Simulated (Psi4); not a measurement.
**Single-point calculation of C₂H₈Si (charge +1)**

System: C₂H₈Si, charge +1, multiplicity 2.
Method: B2PLYP/def2-SVP, UKS (Psi4 1.11).

The geometry is that of the parent species in another charge or spin state. The geometry comes from this level: PBE0-D4/def2-TZVP.

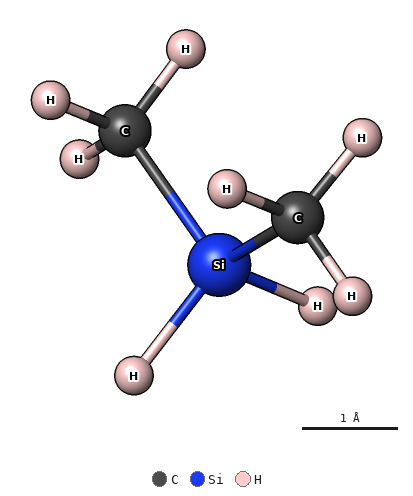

Fig. 1: The structure (ball-and-stick view, seen at a tilt).

Summary:

```json
{"quantity": "outcome", "value": "converged"}
{"quantity": "total energy", "value": "−369.724316 hartree"}
{"quantity": "SCF energy", "value": "−369.595378 hartree"}
{"quantity": "basis functions", "value": "86"}
{"quantity": "⟨S²⟩", "value": "0.772"}
{"quantity": "hardware", "value": "1 thread of Intel Xeon @ 2.50GHz (Skylake/Cascade Lake), 16 GiB of memory available, shared host"}
{"quantity": "wall time", "value": "72 s"}
{"quantity": "peak memory", "value": "0.98 GiB"}
```

Input (job.in):
```
memory 1.6 GB

molecule molecule1 {
  1 2
  C     -1.98459038     1.82774311    -1.24948691
  Si    -0.58430332    -1.23436910    -0.16554001
  C      2.54470520    -0.74133956     1.40916877
  H     -3.80930992     1.52482001    -2.16581511
  H     -0.74020572     2.76769288    -2.60366465
  H     -2.27693101     3.10841050     0.34411913
  H     -0.26437268    -2.95590960    -2.37368499
  H     -2.35289800    -2.49311568     1.63140056
  H      3.88943431     0.14210740     0.11413946
  H      3.34972853    -2.53601246     2.03599093
  H      2.35233108     0.48225811     3.06192324
  units bohr
  symmetry c1
}

set globals {
  reference uks
  puream true
  e_convergence 1e-09
  d_convergence 1e-08
  scf_type pk
  dft_radial_points 99
  dft_spherical_points 590
  num_frozen_docc 7
  maxiter 200
}

energy("b2plyp/def2-SVP")
```

Launch command:
```bash
psi4 job.in job.out -n 1
```

What the program printed:
```
Psi4 1.11 release

   => Loading Basis Set <=

    Name: DEF2-SVP
    Role: ORBITAL
    Keyword: BASIS

         ---------------------------------------------------------
                                   SCF
                              UKS Reference
                        1 Threads,   1525 MiB Core
         ---------------------------------------------------------

  ==> Geometry <==

    Molecular point group: c1
    Full point group: C1

    Geometry (in Bohr), charge = 1, multiplicity = 2:

       Center              X                  Y                   Z               Mass
    ------------   -----------------  -----------------  -----------------  -----------------
         C           -1.826749357972     2.185115095540    -1.205010171883    12.000000000000
         SI          -0.426462297972    -0.876997114460    -0.121063271883    27.976926534650
         C            2.702546222028    -0.383967574460     1.453645508117    12.000000000000
         H           -3.651468897972     1.882191995540    -2.121338371883     1.007825032230
         H           -0.582364697972     3.125064865540    -2.559187911883     1.007825032230
         H           -2.119089987972     3.465782485540     0.388595868117     1.007825032230
         H           -0.106531657972    -2.598537614460    -2.329208251883     1.007825032230
         H           -2.195056977972    -2.135743694460     1.675877298117     1.007825032230
         H            4.047275332028     0.499479385540     0.158616198117     1.007825032230
         H            3.507569552028    -2.178640474460     2.080467668117     1.007825032230
         H            2.510172102028     0.839630095540     3.106399978117     1.007825032230

  Running in c1 symmetry.

  Rotational constants: A =      0.56144  B =      0.19688  C =      0.16283 [cm^-1]
  Rotational constants: A =  16831.47252  B =   5902.31156  C =   4881.57153 [MHz]
  Nuclear repulsion =  114.158504277764436

  Charge       = 1
  Multiplicity = 2
  Electrons    = 33
  Nalpha       = 17
  Nbeta        = 16

  ==> Algorithm <==

  SCF Algorithm Type is PK.
  DIIS enabled.
  MOM disabled.
  Fractional occupation disabled.
  Guess Type is SAD.
  Energy threshold   = 1.00e-09
  Density threshold  = 1.00e-08
  Integral threshold = 1.00e-12

  ==> Primary Basis <==

  Basis Set: DEF2-SVP
    Blend: DEF2-SVP
    Number of shells: 44
    Number of basis functions: 86
    Number of Cartesian functions: 89
    Spherical Harmonics?: true
    Max angular momentum: 2

  ==> DFT Potential <==

   => LibXC <=

    Version 7.1.2

   => Composite Functional: B2PLYP <=

    B2PLYP Double Hybrid Exchange-Correlation Functional

    Deriv               =              1
    GGA                 =           TRUE
    Meta                =          FALSE

    Exchange Hybrid     =           TRUE
    MP2 Hybrid          =           TRUE

   => Exchange Functionals <=

    0.4700     XC_GGA_X_B88

   => Exact (HF) Exchange <=

    0.5300               HF

   => Correlation Functionals <=

    0.7300     XC_GGA_C_LYP

   => MP2 Correlation <=

    0.2700       MP2

   => LibXC Density Thresholds  <==

    XC_GGA_C_LYP:  1.00E-14
    XC_GGA_X_B88:  1.00E-15

   => Molecular Quadrature <=

    Radial Scheme          =       TREUTLER
    Pruning Scheme         =           NONE
    Nuclear Scheme         =       TREUTLER

    Blocking Scheme        =         OCTREE
    BS radius alpha        =              1
    Pruning alpha          =              1
    Radial Points          =             99
    Spherical Points       =            590
    Total Points           =         607572
    Total Blocks           =           4285
    Max Points             =            256
    Max Functions          =             86
    Weights Tolerance      =       1.00E-15

  ==> Integral Setup <==

  Using in-core PK algorithm.
   Calculation information:
      Number of atoms:                  11
      Number of AO shells:              44
      Number of primitives:             82
      Number of atomic orbitals:        89
      Number of basis functions:        86

      Integral cutoff                 1.00e-12
      Number of threads:                 1

  Performing in-core PK
  Using 13998822 doubles for integral storage.
  We computed 473562 shell quartets total.
  Whereas there are 490545 unique shell quartets.

  ==> DiskJK: Disk-Based J/K Matrices <==

    J tasked:                  Yes
    K tasked:                  Yes
    wK tasked:                  No
    Memory [MiB]:              417
    Schwarz Cutoff:          1E-12

  Cached 50.0% of DFT collocation blocks in 0.607 [GiB].

  Minimum eigenvalue in the overlap matrix is 5.7677089160E-03.
  Reciprocal condition number of the overlap matrix is 1.0251136904E-03.
    Using symmetric orthogonalization.

  ==> Pre-Iterations <==

  SCF Guess: Superposition of Atomic Densities via on-the-fly atomic UHF (no occupation information).

   -------------------------
    Irrep   Nso     Nmo
   -------------------------
     A         86      86
   -------------------------
    Total      86      86
   -------------------------

  ==> Iterations <==

                        Total Energy        Delta E     RMS |[F,P]|

   @UKS iter SAD:  -369.35967029896801   -3.69360e+02   0.00000e+00
   @UKS iter   1:  -369.38368475358396   -2.40145e-02   7.15781e-03 ADIIS/DIIS
   @UKS iter   2:  -369.34568031058416    3.80044e-02   7.42768e-03 ADIIS/DIIS
   @UKS iter   3:  -369.58033950194579   -2.34659e-01   1.46986e-03 ADIIS/DIIS
   @UKS iter   4:  -369.59349256669412   -1.31531e-02   4.69398e-04 ADIIS/DIIS
   @UKS iter   5:  -369.59516096562527   -1.66840e-03   1.43045e-04 ADIIS/DIIS
   @UKS iter   6:  -369.59535406143414   -1.93096e-04   4.19316e-05 DIIS
   @UKS iter   7:  -369.59537725907234   -2.31976e-05   1.16878e-05 DIIS
   @UKS iter   8:  -369.59537940766063   -2.14859e-06   4.73684e-06 DIIS
   @UKS iter   9:  -369.59538027926544   -8.71605e-07   2.91631e-06 DIIS
   @UKS iter  10:  -369.59538102369413   -7.44429e-07   2.78518e-06 DIIS
   @UKS iter  11:  -369.59538094000044    8.36937e-08   2.76670e-06 DIIS
   @UKS iter  12:  -369.59537954849026    1.39151e-06   2.27501e-06 DIIS
   @UKS iter  13:  -369.59537758471134    1.96378e-06   6.63786e-07 DIIS
   @UKS iter  14:  -369.59537752447488    6.02365e-08   1.45426e-07 DIIS
   @UKS iter  15:  -369.59537752448688   -1.19940e-11   6.37597e-08 DIIS
   @UKS iter  16:  -369.59537752457601   -8.91305e-11   3.39064e-08 DIIS
   @UKS iter  17:  -369.59537752462569   -4.96811e-11   2.90347e-08 DIIS
   @UKS iter  18:  -369.59537752465849   -3.27987e-11   2.90615e-08 DIIS
   @UKS iter  19:  -369.59537752464922    9.26548e-12   2.87800e-08 DIIS
   @UKS iter  20:  -369.59537752425746    3.91765e-10   1.60167e-08 DIIS
   @UKS iter  21:  -369.59537752414786    1.09594e-10   5.05112e-09 DIIS
  Energy and wave function converged.

  ==> Post-Iterations <==

   Electrons on quadrature grid:
      Nalpha   =   17.0000008731 ; deviation = 8.731e-07
      Nbeta    =   16.0000012106 ; deviation = 1.211e-06
      Ntotal   =   33.0000020838 ; deviation = 2.084e-06

   @Spin Contamination Metric:   2.224308410E-02
   @S^2 Expected:                7.500000000E-01
   @S^2 Observed:                7.722430841E-01
   @S   Expected:                5.000000000E-01
   @S   Observed:                5.000000000E-01

    Orbital Energies [Eh]
    ---------------------

    Alpha Occupied:

       1A    -67.477991     2A    -10.808586     3A    -10.808553
       4A     -5.892720     5A     -4.155209     6A     -4.147477
       7A     -4.146311     8A     -1.020800     9A     -0.980326
      10A     -0.860346    11A     -0.748475    12A     -0.677336
      13A     -0.660952    14A     -0.659884    15A     -0.657516
      16A     -0.620909    17A     -0.580346

    Alpha Virtual:

      18A     -0.118163    19A     -0.109827    20A     -0.095271
      21A     -0.056991    22A     -0.030440    23A     -0.003475
      24A      0.000423    25A      0.014679    26A      0.021536
      27A      0.034078    28A      0.129143    29A      0.135061
      30A      0.195674    31A      0.215328    32A      0.219924
      33A      0.269415    34A      0.386241    35A      0.392798
      36A      0.396377    37A      0.440127    38A      0.464872
      39A      0.466220    40A      0.484219    41A      0.485548
      42A      0.565541    43A      0.567352    44A      0.593079
      45A      0.593406    46A      0.602916    47A      0.609970
      48A      0.720627    49A      0.726442    50A      0.764013
      51A      0.778194    52A      0.820661    53A      1.092958
      54A      1.093604    55A      1.117000    56A      1.209096
      57A      1.346683    58A      1.367230    59A      1.441442
      60A      1.458106    61A      1.458318    62A      1.499640
      63A      1.644564    64A      1.672782    65A      1.692594
      66A      1.718239    67A      1.723879    68A      1.833551
      69A      1.854246    70A      1.869588    71A      1.872826
      72A      1.932830    73A      1.934746    74A      1.985743
      75A      2.185716    76A      2.201404    77A      2.358122
      78A      2.378835    79A      2.387704    80A      2.407996
      81A      2.637739    82A      2.645535    83A      2.864786
      84A      2.867864    85A      2.869615    86A      2.896318

    Beta Occupied:

       1A    -67.477446     2A    -10.808383     3A    -10.808350
       4A     -5.892399     5A     -4.149250     6A     -4.148961
       7A     -4.146112     8A     -1.012478     9A     -0.976204
      10A     -0.791127    11A     -0.675442    12A     -0.672643
      13A     -0.655218    14A     -0.645355    15A     -0.587824
      16A     -0.580449

    Beta Virtual:

      17A     -0.457880    18A     -0.107368    19A     -0.104738
      20A     -0.071011    21A     -0.042686    22A     -0.021705
      23A     -0.001871    24A      0.002463    25A      0.015364
      26A      0.024897    27A      0.034618    28A      0.146681
      29A      0.163415    30A      0.196710    31A      0.227666
      32A      0.236193    33A      0.270236    34A      0.392813
      35A      0.400052    36A      0.410249    37A      0.446135
      38A      0.467486    39A      0.468186    40A      0.496188
      41A      0.498588    42A      0.569970    43A      0.574129
      44A      0.593486    45A      0.594566    46A      0.607121
      47A      0.611146    48A      0.744513    49A      0.762701
      50A      0.769176    51A      0.792412    52A      0.822611
      53A      1.100525    54A      1.104622    55A      1.146813
      56A      1.210471    57A      1.385955    58A      1.417777
      59A      1.461331    60A      1.461420    61A      1.495419
      62A      1.553110    63A      1.647617    64A      1.675893
      65A      1.696002    66A      1.721576    67A      1.736023
      68A      1.835313    69A      1.860803    70A      1.874226
      71A      1.909725    72A      1.937788    73A      1.938335
      74A      2.034638    75A      2.188634    76A      2.202746
      77A      2.360187    78A      2.380214    79A      2.389090
      80A      2.410904    81A      2.640228    82A      2.647836
      83A      2.868070    84A      2.870609    85A      2.871123
      86A      2.897198

    Final Occupation by Irrep:
              A
    DOCC [    16 ]
    SOCC [     1 ]
    NA   [    17 ]
    NB   [    16 ]

  @UKS Final Energy:  -369.59537752414786

   => Energetics <=

    Nuclear Repulsion Energy =            114.1585042777644361
    One-Electron Energy =                -726.7980700519105994
    Two-Electron Energy =                 259.4895403661980140
    DFT Exchange-Correlation Energy =     -16.4453521161997074
    Empirical Dispersion Energy =           0.0000000000000000
    VV10 Nonlocal Energy =                  0.0000000000000000
    Total Energy =                       -369.5953775241478638

  UHF NO Occupations:
  HONO-2 :   15  A 1.9993026
  HONO-1 :   16  A 1.9897215
  HONO-0 :   17  A 1.0000000
  LUNO+0 :   18  A 0.0102785
  LUNO+1 :   19  A 0.0006974
  LUNO+2 :   20  A 0.0000739
  LUNO+3 :   21  A 0.0000582

Computation Completed

Properties will be evaluated at   0.000000,   0.000000,   0.000000 [a0]

Properties computed using the SCF density matrix

 Multipole Moments:

 ------------------------------------------------------------------------------------
     Multipole            Electronic (a.u.)      Nuclear  (a.u.)        Total (a.u.)
 ------------------------------------------------------------------------------------

 L = 1.  Multiply by 2.5417464519 to convert [e a0] to [Debye]
 Dipole X            :         -1.0306475            0.6948138           -0.3358337
 Dipole Y            :         -2.1187061            1.4281526           -0.6905535
 Dipole Z            :         -0.2924171            0.1971487           -0.0952684
 Magnitude           :                                                    0.7737729

 ------------------------------------------------------------------------------------

	total time  =         70 seconds =       1.17 minutes

   => Loading Basis Set <=

    Name: (DEF2-SVP AUX)
    Role: RIFIT
    Keyword: DF_BASIS_MP2

	 --------------------------------------------------------
	                          DF-MP2
	      2nd-Order Density-Fitted Moller-Plesset Theory
	              UMP2 Wavefunction,   1 Threads

	 --------------------------------------------------------

	 --------------------------------------------------------
	                 NBF =    86, NAUX =   270
	 --------------------------------------------------------
	   CLASS    FOCC     OCC    AOCC    AVIR     VIR    FVIR
	   ALPHA       7      17      10      69      69       0
	    BETA       7      16       9      70      70       0
	 --------------------------------------------------------

	-----------------------------------------------------------
	 ==================> DF-MP2 Energies <====================
	-----------------------------------------------------------
	 Reference Energy          =    -369.5953775241478638 [Eh]
	 Singles Energy            =      -0.0000000000000000 [Eh]
	 Same-Spin Energy          =      -0.1011427285616784 [Eh]
	 Opposite-Spin Energy      =      -0.3764059887457595 [Eh]
	 Correlation Energy        =      -0.4775487173074380 [Eh]
	 Total Energy              =    -370.0729262414553205 [Eh]
	-----------------------------------------------------------
	 ================> DF-SCS-MP2 Energies <==================
	-----------------------------------------------------------
	 SCS Same-Spin Scale       =       0.3333333333333333 [-]
	 SCS Opposite-Spin Scale   =       1.2000000000000000 [-]
	 SCS Same-Spin Energy      =      -0.0337142428538928 [Eh]
	 SCS Opposite-Spin Energy  =      -0.4516871864949114 [Eh]
	 SCS Correlation Energy    =      -0.4854014293488042 [Eh]
	 SCS Total Energy          =    -370.0807789534966901 [Eh]
	-----------------------------------------------------------

    B2PLYP Energy Summary
    ---------------------
    DFT Reference Energy                  =  -369.5953775241478638
    Scaled MP2 Correlation                =    -0.1289381536730083
    @Final double-hybrid DFT total energy =  -369.7243156778208686

	total time  =          0 seconds =       0.00 minutes

    Psi4 run time: 0:01:10.26
```
